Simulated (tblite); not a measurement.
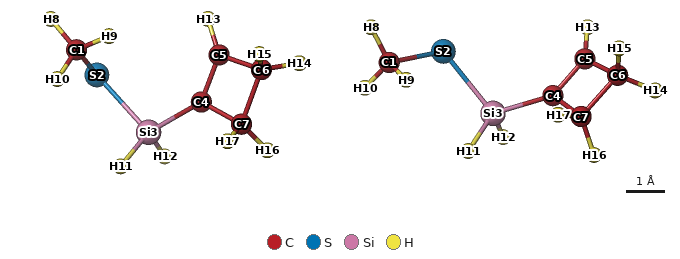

Two geometries of C5H10SSi, drawn at one scale. One is the start of a relaxation, the other its converged end. A ball-and-stick model, seen at a tilt.

All numbers below come from tblite 0.8.0, GFN2-xTB geometry optimisation, gas phase. 

**Which geometry has the lower energy?**

The left one is the relaxed one. The energy falls by 56.8 kJ/mol in 220 geometry steps. H9 moves most after the best rigid fit: 1.66 Å. By element the largest moves are H 1.66 Å, S 0.81 Å, C 0.80 Å, Si 0.53 Å. Among the contacts that change: C6–C7 1.476 → 1.548 Å, C4–C7 1.454 → 1.516 Å, C5–C6 1.458 → 1.498 Å, C4–C5 1.306 → 1.341 Å. Bond angles that change, for instance: C1–S2–Si3 106.2° → 100.0°, S2–C1–H8 112.6° → 106.9°, S2–C1–H9 104.2° → 109.7°. Among other motions, torsion angles change about S2–Si3 by about 50°, Si3–C4 by about 30°, C1–S2 by about 25°. The run took 2.8 s on 1 thread of Arm Neoverse N1 (shared host).
